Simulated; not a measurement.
# Diamond(111) ending in CHF₂, face by face

A diamond(111) slab of 6 atomic planes whose upper face ends in CHF₂ on 25 % of the surface atoms and hydrogen on the rest, and whose lower face ends in hydrogen (a = 2.522 Å in the plane for the 1 × 1 cell; the run's own cell, to which the k-points belong, is 2 × 2). Each panel weighs the states by their share in the outer region on that side and the vacuum beyond, unfolded onto the zone of the 1 × 1 surface cell. Calculated with the PBE functional (a plane-wave cutoff of 420 eV and 6 × 6 × 1 k-points). Zero is the highest filled state on the path.

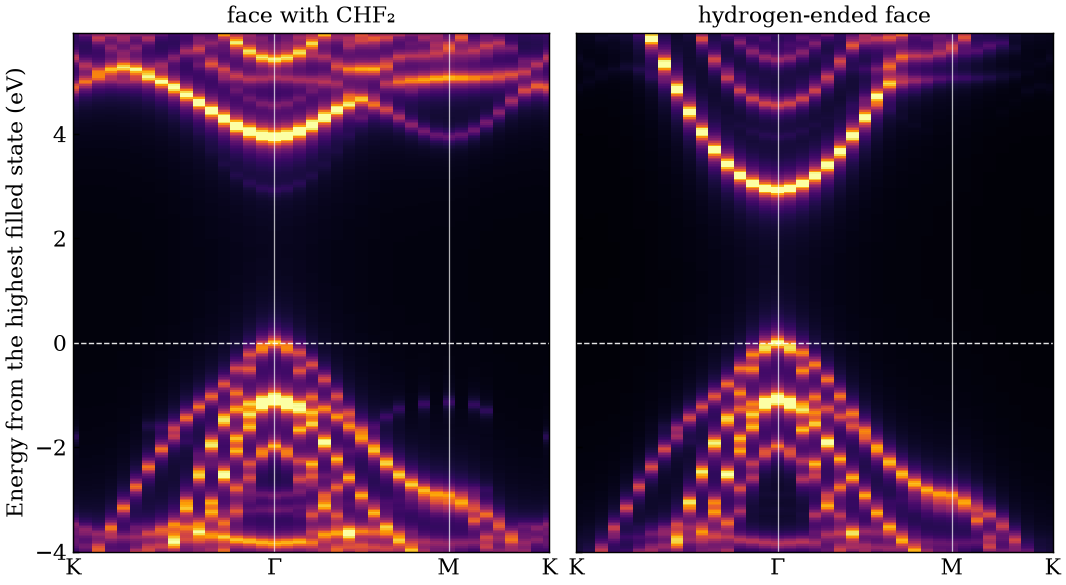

Some levels keep to one side. These, for example, have over 60 % of the weight in the outer layers of one face and under 10 % in those of the other:

| held by | point | energy (eV) | share there (%) | share at the other face (%) |
| --- | --- | --- | --- | --- |
| face with CHF₂ | K | 4.90 | 89 | 1 |
| face with CHF₂ | Γ | 3.95 | 84 | 2 |
| face with CHF₂ | M | 5.07 | 64 | 9 |
| hydrogen-ended face | Γ | 2.93 | 86 | 1 |

The region with CHF₂ holds two atomic planes of diamond and that of the other face three, so diamond's own bands carry less weight in the former. For comparison, half of the levels shown have more than 26 % of their weight in the outer layers with CHF₂ and more than 28 % in those of the other face. In so thin a slab bulk bands appear as separate lines too, which reach both faces. Empty levels, the lowest ones included, can lie mostly in the vacuum beyond the atoms, which counts to the nearer face. For this picture levels are drawn 160 meV wide (full width at half height); bright means much weight. Each panel has its own colour scale. Spin–orbit coupling is left out.

Cost of the run (SCF, states at listed k-points and DOS, PBE, H8C25F2, 35 atoms, k-mesh 6×6×1, cutoff 420 eV): 94 s of wall time on 8 threads of Arm Neoverse V1, shared host.
